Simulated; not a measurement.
# Ionisation potential and electron affinity of C3N4 (graphitic carbon nitride, triazine, flat)

Wanted: ionisation potential and electron affinity of C3N4 (graphitic carbon nitride, triazine, flat) from density functionals and G0W0.

Method: density functionals and G0W0, plane waves, PAW, Coulomb interaction cut off across the vacuum.

## Step 1: The structure

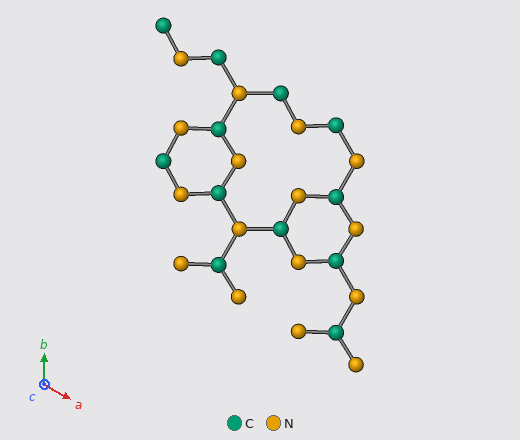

The cell as given, from above (carbon teal, nitrogen orange). 2×2×1 cells are drawn.

The cell holds 7 atoms: 3 C and 4 N. Its edges and angles: a = 4.782 Å, b = 4.782 Å, c = 23.200 Å, α = 90.0°, β = 90.0°, γ = 120.0°. Vacuum lies along c.

As a file:

```cif
data_structure
_symmetry_space_group_name_H-M 'P 1'
_symmetry_Int_Tables_number 1
_cell_length_a 4.7817
_cell_length_b 4.7817
_cell_length_c 23.2000
_cell_angle_alpha 90.000
_cell_angle_beta 90.000
_cell_angle_gamma 120.000
_cell_volume 459.39
loop_
_atom_site_label
_atom_site_type_symbol
_atom_site_fract_x
_atom_site_fract_y
_atom_site_fract_z
_atom_site_occupancy
C1 C 0.18652 0.84326 0.50000 1
C2 C 0.65674 0.31348 0.50000 1
C3 C 0.65674 0.84326 0.50000 1
N4 N 0.33680 0.16320 0.50000 1
N5 N 0.33680 0.67361 0.50000 1
N6 N 0.82639 0.16320 0.50000 1
N7 N 0.83333 0.66667 0.50000 1
```

The structure was relaxed with PBE. The runs that relaxed it are not among those shown. The Coulomb interaction is cut off across the vacuum.

## Step 2: PBE, 6×6×1 mesh

Levels along a band path, at the cheap level, show where the edges lie and whether the meshes to come will hold them.

This step: DFT, PBE, plane waves, PAW; PAW set soft_1.

The input, input.yaml:

```yaml
crystal:
  lattice:
    - [4.7816677628, 0.0, 0.0]
    - [-2.3908338814, 4.141045755, 0.0]
    - [0.0, 0.0, 23.2]
  atoms:
    - { symbol: C, position: [0.1865246384, 0.8432623192, 0.5] }
    - { symbol: C, position: [0.6567376808, 0.3134753616, 0.5] }
    - { symbol: C, position: [0.6567376808, 0.8432623192, 0.5] }
    - { symbol: "N", position: [0.3368037031, 0.1631962969, 0.5] }
    - { symbol: "N", position: [0.3368037031, 0.6736074062, 0.5] }
    - { symbol: "N", position: [0.8263925938, 0.1631962969, 0.5] }
    - { symbol: "N", position: [0.8333333333, 0.6666666667, 0.5] }
  periodic: [true, true, false]
kpoints:
  mp_grid: { grid: [6, 6, 1] }
  band_path:
    path:
      - [0, 0, 0]
      - [0.5, 0, 0]
      - [0.3333333333333, 0.3333333333333, 0]
      - [0, 0, 0]
    npoints: 10
hamiltonian:
  xc: pbe
  pseudopotentials: { kind: paw, paw: { folder: soft_1 } }
scf:
  occupations: { method: fermi_dirac, width: 0.02 }
  n_extra_bands: 6
output:
  eigenvalues: true
  forces: true
  stress: true
  write_density: true
  write_potential: true
  elf: true
  volumetric_format: npy
```

Command:

```console
$ dft run input.yaml --threads 4 --pin off --max-ram 17510MiB --backend cpu --events-out ev --progress --plain --runs-dir out
```

Numbers of over 12 decimals in the logs are rounded to 6 here.

Log:

```text
scf.n_extra_bands = 6 over 16 filled bands (N_el = 32.0): the run solves 22 bands
Engine: dft, aarch64-unknown-linux-gnu
Pseudopotentials: kind: paw
Pseudopotential: C, paw, valence charge 4, recommended cutoff 420 eV (normal), soft_1/C.paw
Pseudopotential: N, paw, valence charge 5, recommended cutoff 420 eV (normal), soft_1/N.paw
Functional definition: PBE
  parameter kappa = 0.804
  parameter beta = 0.066725
  exchange = pbe_x(kappa = kappa, mu = beta*pi^2/3)
  correlation = pbe_c(beta = beta)
Crystal: 7 atoms, lattice volume = 459.386 Å³
Basis set: ecut = 420 eV, 8879 PW (Γ), exchange–correlation on 64×64×320 points (8 copies of the dense FFT grid, shifted against one another)
Bands: 22, of which v1, the nominal top of the filled ones, is band 16 counted from 1 (15 counted from 0)
Symmetry: 12 space group operations
Space group: P-6m2 (ITA 187), of the structure as read, at distance tolerance 7.7e-5 Å
k-points: 7 of 36 (time reversal used)
Non-local potential: C, projectors of the file, l = 0: 2, l = 1: 2, l = 2: 1
Non-local potential: N, projectors of the file, l = 0: 2, l = 1: 2, l = 2: 1
PAW form: soft (Blöchl's): semilocal exchange-correlation on the pseudo side does not see the compensation charge
PAW one-centre angular grid: C, 110 points (default); XC on 64 Gauss nodes
PAW one-centre angular grid: N, 110 points (default); XC on 64 Gauss nodes
Initial density: superposition of atomic densities (neutral atoms: chi_scale 0, normalization atom)
Initial wavefunctions: pseudopotential atomic-orbital guess
Functional: x = pbe(κ = 0.804, μ = 0.219515), c = pbe(β = 0.066725)
SCF iter   1: F=—  HF=-2290.585877 eV  |F-HF|=—  |Δ(HF+E_count)|=         —  Δρ=5.71e-2  dr2=1.31e1  ethr=3.10e-3  ⟨swp⟩=11.4  Hψ=1163  notcnv=0
preconditioner: auto → Resta (q_TF=auto, 1.750 Å⁻¹)  ε∞=1.4  [insulator: Δε(μ)=3.847 eV  Ē_g=16.155 eV  σ=0.020 eV  W_gap=1.00  n_scr=54 (ndim 8)  ℏωp=9.8 eV  f_vac=0.810  D(μ)=0.00/eV (n_scr^D=0)  ε∞_Penn≈1.4  vacuum switching on, ρ_ref=1.9e-2 e/Å³]
SCF iter   2: F=—  HF=-2287.006068 eV  |F-HF|=—  |Δ(HF+E_count)|=    3.58e0  Δρ=3.14e-2  dr2=2.94e0  ethr=3.10e-3  ⟨swp⟩=4.6  Hψ=484  notcnv=0  defer=10
SCF iter   3: F=—  HF=-2286.360609 eV  |F-HF|=—  |Δ(HF+E_count)|=   6.45e-1  Δρ=1.17e-2  dr2=4.36e-1  ethr=3.10e-3  ⟨swp⟩=2.4  Hψ=355  notcnv=0  defer=13
SCF iter   4: F=—  HF=-2286.278214 eV  |F-HF|=—  |Δ(HF+E_count)|=   8.24e-2  Δρ=5.54e-3  dr2=9.00e-2  ethr=1.36e-3  ⟨swp⟩=2.9  Hψ=343  notcnv=0  defer=13
SCF iter   5: F=—  HF=-2286.259601 eV  |F-HF|=—  |Δ(HF+E_count)|=   1.86e-2  Δρ=1.55e-3  dr2=3.54e-3  ethr=2.81e-4  ⟨swp⟩=2.9  Hψ=293  notcnv=0  defer=13
SCF iter   6: F=—  HF=-2286.260133 eV  |F-HF|=—  |Δ(HF+E_count)|=   5.32e-4  Δρ=3.04e-4  dr2=2.05e-4  ethr=1.11e-5  ⟨swp⟩=3.1  Hψ=276  notcnv=0  defer=13
SCF iter   7: F=—  HF=-2286.260202 eV  |F-HF|=—  |Δ(HF+E_count)|=   6.84e-5  Δρ=4.64e-5  dr2=5.28e-6  ethr=6.39e-7  ⟨swp⟩=2.0  Hψ=253  notcnv=0  defer=13
SCF iter   8: F=—  HF=-2286.260259 eV  |F-HF|=—  |Δ(HF+E_count)|=   5.69e-5  Δρ=1.36e-5  dr2=3.77e-7  ethr=1.65e-8  ⟨swp⟩=3.0  Hψ=303  notcnv=0  defer=13
SCF iter   9: F=-2286.260259 eV  HF=-2286.260259 eV  |F-HF|=7.45e-9  |Δ(HF+E_count)|=   9.05e-8  Δρ=2.66e-6  dr2=1.84e-8  ethr=3.13e-10  ⟨swp⟩=25.1  Hψ=1940  notcnv=0
SCF 1 converged in 9 iterations: F = -2286.260259 eV  dr2 = 1.84e-8
[...]
NSCF: frozen V_eff on 31 k-points
WARN: The output density's exchange-correlation potential varies sharply where the density is thin. Do not read a vacuum level from v_tot or v_xc, or from such a field of the output density. On a cell that repeats whose density bears no net charge and no dipole along the vacuum's axis use v_es (v_loc + v_h of the components); under efield.dipole_correction with no amplitude use v_es + v_field, which holds any externa [...]
SCF converged after 9 iterations
Free energy (F): -2286.260259 eV
Harris-Foulkes:  -2286.260259 eV  (|F-HF|=7.45e-9)
Internal energy: -2286.260259 eV  (E = F + TS)
E sigma→0 (E₀):  -2286.260259 eV
Fermi energy:    -3.696714 eV
--- Per-component energies (eV) ---
  E_band       = -456.150826
  E_kinetic    = 780.589381
  E_local      = -25813.604832  (includes V_loc(G=0)·N_el)
  E_nonlocal   = 210.215966
  E_hartree    = 12469.955679
  E_xc         = -373.411587
  E_vxc        = -467.715226  (∫ρ·V_xc dr)
  E_paw        = -813.224226  (= ΣΔE_a)
  E_vpaw       = -105.548289  (= ΣTr[D̂ρ^β])
  E_aug_tail   = 0.003837  (compensation charges beyond the density's cutoff)
  E_ewald      = 11253.215524
  E_smearing   = -0.000000  (= −TS)
  E_closure    = 0.000000  (closes the sum)
  Σ components = -2286.260259   (vs F -2286.260259, Δ=0.00e0)
--- Forces (eV/Å), atoms counted from 1 ---
  atom   1  C      0.00028245     0.00016307     0.00000000
  atom   2  C     -0.00000000    -0.00032614     0.00000000
  atom   3  C     -0.00028245     0.00016307     0.00000000
  atom   4  N      0.00034800    -0.00020092     0.00000000
  atom   5  N     -0.00000000     0.00040184     0.00000000
  atom   6  N     -0.00034800    -0.00020092     0.00000000
  atom   7  N      0.00000000     0.00000000     0.00000000
  max |Σ_I F_I| component: 6.66e-16 eV/Å
--- 2D stress c σ (N/m, compression-positive) ---
        0.003068       0.000000       0.000000
        0.000000       0.003068       0.000000
        0.000000       0.000000       0.000000
  P = ½ c Tr σ = 0.0031 N/m
--- Band table (eV; the first three rows and the last of 7) ---
  k-point 0: bands = [... 12 lower, -8.1519, -7.1654, -4.5162, -4.5162, -2.8775, -2.8775, -0.9303 (-0.9306°), -0.2100 (-0.2248°), ... 2 higher]
  k-point 1: bands = [... 12 lower, -8.2134, -6.8902, -5.0596, -4.6234, -2.6931, -2.3840, -0.6878 (-0.6882°), 0.0332 (0.0184°), ... 2 higher]
  k-point 2: bands = [... 12 lower, -8.3288, -6.7324, -6.3940, -4.8442, -2.3145, -1.3321, 0.0148 (0.0145°), 0.7570 (0.7429°), ... 2 higher]
  k-point 6: bands = [... 12 lower, -7.9724, -7.9236, -6.2084, -5.5848, -2.4982, 0.0333, 1.6237 (1.6237°), 1.7953 (1.7951°), ... 2 higher]
  ° read free of the cell's end (the report's vacuum.weakly_bound_levels)
```

Wall time 6 s (4 threads of Arm Neoverse V1, shared host); peak memory 0.66 GiB.

The column dr2 measures how far the density is from self-consistency, as an energy; F and HF (Harris–Foulkes) agree once it is small.

This step gave:

```
filled bands                    : 16
gap                             : 1.639 eV
valence top at                  : Γ
conduction bottom at            : Γ
least direct gap                : 1.639 eV
cell height                     : 23.20 Å
thickness between outer atoms   : 0 Å
ionisation potential (top face) : 4.516 eV
electron affinity (top face)    : 2.877 eV
```

The gap is direct, at Γ.

Planar mean of the electrostatic potential energy against height above the sheet's middle:

```tsv
height above the sheet's middle (Å)	planar mean of the electrostatic potential energy (eV)
-3	-0.00143
-2	-0.0480
-1	-1.82
0	-26.9
1	-1.82
2	-0.0480
3	-0.00143
```

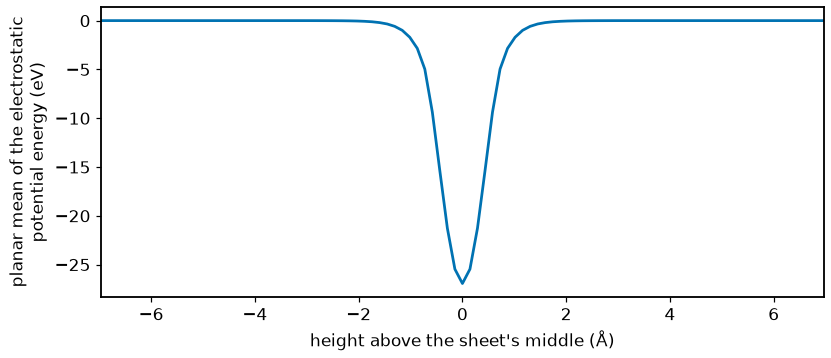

Planar mean of the electrostatic potential energy against height above the sheet's middle.

## Step 3: r2SCAN, 6×6×1 mesh

r2SCAN sits between gradient functionals and hybrids in what it does to gaps, at little more than semilocal cost.

This step: DFT, r2SCAN, plane waves, PAW; PAW set soft_1.

Edit input.yaml of step 2 so:

```diff
@@ -17,13 +17,9 @@
   band_path:
-    path:
-      - [0, 0, 0]
-      - [0.5, 0, 0]
-      - [0.3333333333333, 0.3333333333333, 0]
-      - [0, 0, 0]
-    npoints: 10
+    path: [[0.0, 0.0, 0.0], [0.5, 0.0, 0.0], [0.3333333333, 0.3333333333, 0.0]]
+    npoints: 1
 hamiltonian:
-  xc: pbe
+  xc: r2scan
   pseudopotentials: { kind: paw, paw: { folder: soft_1 } }
 scf:
-  occupations: { method: fermi_dirac, width: 0.02 }
+  occupations: { method: fixed }
   n_extra_bands: 6
@@ -33,5 +29 @@
   stress: true
-  write_density: true
-  write_potential: true
-  elf: true
-  volumetric_format: npy
```

Log:

```text
[...]
Crystal: 7 atoms, lattice volume = 459.386 Å³
Basis set: ecut = 500 eV, 11587 PW (Γ), exchange–correlation on 144×144×720 points (64 copies of the dense FFT grid, shifted against one another)
Bands: 22, of which v1, the nominal top of the filled ones, is band 16 counted from 1 (15 counted from 0)
Symmetry: 12 space group operations
[...]
k-points: 7 of 36 (time reversal used)
[...]
SCF iter   1: F=—  HF=-2295.023621 eV  |F-HF|=—  |Δ(HF+E_count)|=         —  Δρ=5.55e-2  dr2=1.23e1  dr2_τ=2.07e0  ethr=3.10e-3  ⟨swp⟩=7.0  Hψ=922  notcnv=0  defer=28
[...]
SCF iter   9: F=-2291.624943 eV  HF=-2291.624943 eV  |F-HF|=7.79e-10  |Δ(HF+E_count)|=   1.91e-8  Δρ=6.04e-7  dr2=1.72e-9  dr2_τ=1.12e-10  ethr=5.80e-11  ⟨swp⟩=5.4  Hψ=691  notcnv=0
SCF 1 converged in 9 iterations: F = -2291.624943 eV  dr2 = 1.72e-9
[...]
NSCF: frozen V_eff on 3 k-points
[...]
atom   5  N     -0.00000000     0.31891337     0.00000000
  atom   6  N     -0.27618708    -0.15945669     0.00000000
  atom   7  N      0.00000000     0.00000000     0.00000000
  max |Σ_I F_I| component: 3.52e-16 eV/Å
--- 2D stress c σ (N/m, compression-positive) ---
       -2.137321      -0.000000       0.000000
       -0.000000      -2.137321       0.000000
        0.000000       0.000000       0.000000
  P = ½ c Tr σ = -2.1373 N/m
--- Band table (eV; the first three rows and the last of 7) ---
  k-point 0: bands = [... 12 lower, -8.4109, -7.4918, -4.8275, -4.8275, -2.7746, -2.7746, -0.5561 (-0.5575°), 0.0667 (-0.0100°), ... 2 higher]
  k-point 1: bands = [... 12 lower, -8.4743, -7.1772, -5.3924, -4.9431, -2.5799, -2.2534, -0.3094 (-0.3108°), 0.3105 (0.2337°), ... 2 higher]
  k-point 2: bands = [... 12 lower, -8.5932, -6.9999, -6.7811, -5.1797, -2.1791, -1.1405, 0.4020 (0.4007°), 1.0386 (0.9636°), ... 2 higher]
  k-point 6: bands = [... 12 lower, -8.4623, -8.3473, -6.4467, -5.9441, -2.3625, 0.3071, 2.0470 (2.0467°), 2.2196 (2.2190°), ... 2 higher]
  ° read free of the cell's end (the report's vacuum.weakly_bound_levels)
[key lines of the parts left out:]
SCF converged after 9 iterations
Free energy (F): -2291.624943 eV
Fermi energy:    -4.827503 eV
```

It took 9.1 s on 4 threads; peak memory 1.4 GiB; 34 s of CPU time.

This step gave:

- gap: 2.053 eV
- valence top at: Γ
- conduction bottom at: Γ
- least direct gap: 2.053 eV
- cell height: 23.20 Å
- thickness between outer atoms: 0 Å
- ionisation potential (top face): 4.827 eV
- electron affinity (top face): 2.775 eV

The gap stands +0.41 eV against PBE.

## Step 4: HSE06, 3×3×1 mesh

HSE06 mixes in a quarter of exact exchange at short range. Exchange couples all pairs of k points, which makes a full band path dear, so levels are read on the mesh and at chosen points.

This step: DFT, HSE06, plane waves, PAW; PAW set soft_1.

Edit input.yaml of step 3 so:

```diff
@@ -15,3 +15,3 @@
 kpoints:
-  mp_grid: { grid: [6, 6, 1] }
+  mp_grid: { grid: [3, 3, 1] }
   band_path:
@@ -20,3 +20,3 @@
 hamiltonian:
-  xc: r2scan
+  xc: hse06
   pseudopotentials: { kind: paw, paw: { folder: soft_1 } }
@@ -25,5 +25,8 @@
   n_extra_bands: 6
+  convergence: { dr2_threshold: 1.0e-10 }
 output:
   eigenvalues: true
-  forces: true
-  stress: true
+  write_density: true
+  write_potential: true
+  elf: true
+  volumetric_format: npy
```

Log:

```text
[...]
davidson cushion auto → on  (no smearing: the cushion is to keep the highest requested band from converging to the state above it; pin scf.eigensolver.cushion to override)
Crystal: 7 atoms, lattice volume = 459.386 Å³
Basis set: ecut = 420 eV, 8879 PW (Γ)
Bands: 22, of which v1, the nominal top of the filled ones, is band 16 counted from 1 (15 counted from 0)
Symmetry: 12 space group operations
[...]
k-points: 3 of 9 (time reversal used)
[...]
Internal energy: -2285.567537 eV  (E = F + TS)
E sigma→0 (E₀):  -2285.567537 eV
Fermi energy:    -5.685146 eV
[...]
--- Band table (eV) ---
  k-point 0: bands = [... 12 lower, -8.9692, -8.1048, -5.6851, -5.6851, -2.4458, -2.4458, -0.7266, -0.1111, ... 2 higher]
  k-point 1: bands = [... 12 lower, -9.1569, -7.7066, -7.4968, -6.0463, -1.8044, -0.7484, 0.2316, 0.8622, ... 2 higher]
  k-point 2: bands = [... 12 lower, -9.4366, -9.3530, -6.8870, -6.8304, -2.0106, 0.8040, 1.9012, 2.0504, ... 2 higher]
  the weakly bound empty levels are not read free of the cell's end (exact_exchange)
[key lines of the parts left out:]
Free energy (F): -2285.567537 eV
```

The job ended after 42 s (4 threads; peak memory 0.85 GiB).

This step gave:

```yaml
gap: 3.239 eV
valence_top_at: Γ
conduction_bottom_at: Γ
least_direct_gap: 3.239 eV
ionisation_potential_top_face: 5.685 eV
electron_affinity_top_face: 2.446 eV
```

The gap stands +1.60 eV against PBE.

## Step 5: PBE0, 3×3×1 mesh

PBE0 differs from HSE06 by long-range exchange, so the pair shows what that tail is worth.

This step: DFT, PBE0, plane waves, PAW; PAW set soft_1.

Edit input.yaml of step 4 so:

```diff
@@ -20,3 +20,3 @@
 hamiltonian:
-  xc: hse06
+  xc: pbe0
   pseudopotentials: { kind: paw, paw: { folder: soft_1 } }
@@ -25,8 +25,3 @@
   n_extra_bands: 6
-  convergence: { dr2_threshold: 1.0e-10 }
 output:
   eigenvalues: true
-  write_density: true
-  write_potential: true
-  elf: true
-  volumetric_format: npy
```

Log:

```text
[...]
Crystal: 7 atoms, lattice volume = 459.386 Å³
Basis set: ecut = 420 eV, 8879 PW (Γ)
Bands: 22, of which v1, the nominal top of the filled ones, is band 16 counted from 1 (15 counted from 0)
Symmetry: 12 space group operations
[...]
k-points: 3 of 9 (time reversal used)
[...]
Internal energy: -2285.979479 eV  (E = F + TS)
E sigma→0 (E₀):  -2285.979479 eV
Fermi energy:    -6.085619 eV
[...]
--- Band table (eV) ---
  k-point 0: bands = [... 12 lower, -9.3663, -8.4978, -6.0856, -6.0856, -2.0772, -2.0772, -0.4643, 0.0285, ... 2 higher]
  k-point 1: bands = [... 12 lower, -9.5589, -8.1166, -7.8842, -6.4488, -1.4316, -0.3662, 0.4970, 1.0030, ... 2 higher]
  k-point 2: bands = [... 12 lower, -9.8497, -9.7691, -7.2621, -7.2387, -1.6470, 1.2029, 2.1957, 2.3297, ... 2 higher]
  the weakly bound empty levels are not read free of the cell's end (exact_exchange)
[key lines of the parts left out:]
Free energy (F): -2285.979479 eV
```

Run time: 39 s. Hardware: 4 threads; peak memory 0.87 GiB; 2.2 min of CPU time.

This step gave:

* gap: 4.008 eV
* valence top at: Γ
* conduction bottom at: Γ
* least direct gap: 4.008 eV
* ionisation potential (top face): 6.086 eV
* electron affinity (top face): 2.077 eV

The gap stands +2.37 eV against PBE.

## Step 6: G0W0@PBE, 105 bands, 3×3×1 mesh

G0W0 replaces the xc potential by the self-energy, built once from these orbitals. Only a window of levels is corrected, while the sums run over the empty bands that the input names. This step takes PAW set soft_1 files.

This step: G0W0 on PBE, plane waves, PAW; PAW set soft_1.

Edit input.yaml of step 5 so:

```diff
@@ -16,7 +16,4 @@
   mp_grid: { grid: [3, 3, 1] }
-  band_path:
-    path: [[0.0, 0.0, 0.0], [0.5, 0.0, 0.0], [0.3333333333, 0.3333333333, 0.0]]
-    npoints: 1
 hamiltonian:
-  xc: pbe0
+  xc: pbe
   pseudopotentials: { kind: paw, paw: { folder: soft_1 } }
@@ -24,4 +21,7 @@
   occupations: { method: fixed }
-  n_extra_bands: 6
-output:
-  eigenvalues: true
+gw:
+  n_empty_bands: 89
+  ecut_chi: 19.5
+  qp_bands: [v2, c2]
+  qp_kpoints: band_edges
+  screening: { model: contour_deformation }
```

Log:

```text
[...]
Crystal: 7 atoms, lattice volume = 459.386 Å³
Basis set: ecut = 420 eV, 8879 PW (Γ)
Bands: 23, of which v1, the nominal top of the filled ones, is band 16 counted from 1 (15 counted from 0)
Symmetry: 12 space group operations
[...]
k-points: 3 of 9 (time reversal used)
[...]
1    18     -1.3322   -10.3459    -3.3070   -15.9934  0.7823     1.2938     1.0083  root ?
     2    15     -6.2087   -20.1411     2.2907   -17.5010  0.7928    -6.5606    -6.5582  root
     2    16     -5.5847   -23.7962     4.0373   -18.6326  0.7612    -6.7576    -6.7111  root
     2    17     -2.4983   -10.3651    -2.7865   -15.5508  0.7990     0.0937    -0.0991  root ?
     2    18      0.0333   -10.7222    -3.6801   -17.2087  0.7337     2.7545     2.8397  root
[key lines of the parts left out:]
SCF converged after 9 iterations
Free energy (F): -2286.259150 eV
Fermi energy:    -4.516078 eV
```

Run time: 8.6 s. Hardware: 4 threads; peak memory 0.88 GiB; 31 s of CPU time.

This step gave:

```
bands summed                                 : 105
plane waves in the screening matrix          : 95
G0W0 gap on the mesh                         : 4.994 eV
k of the valence top                         : 0, 0, 0
k of the conduction bottom                   : 0, 0, 0
starting gap on the mesh                     : 1.638 eV
least direct G0W0 gap on the computed points : 4.994 eV
```

The gap on the mesh goes from 1.64 eV to 4.99 eV, a correction of +3.36 eV. The program marks an edge row as in doubt. Between the two edge states, bare exchange in place of the xc potential would open the gap by 9.79 eV, and correlation takes back 6.44 eV.

(Continued in part 2 of 2.)

[Paths, hosts, dates, memory and timing lines, banners, echoed tables and standing remarks are left out of the program output.]

[Logs are printed without paths, hosts, clocks, repeated set-up lines and the standing remarks that a program may print on its own settings, such as how far it seeks lower states.]

[Runs of the session that timed out or met a known fault of the program may be left out.]

[Cells called generated may have been cut or substituted from an entry of the Crystallography Open Database or the Materials Project.]

[Hosts, paths, dates, database ids (printed as entryN), source tags and the programs' standing remarks are cut or masked in the printed files.]
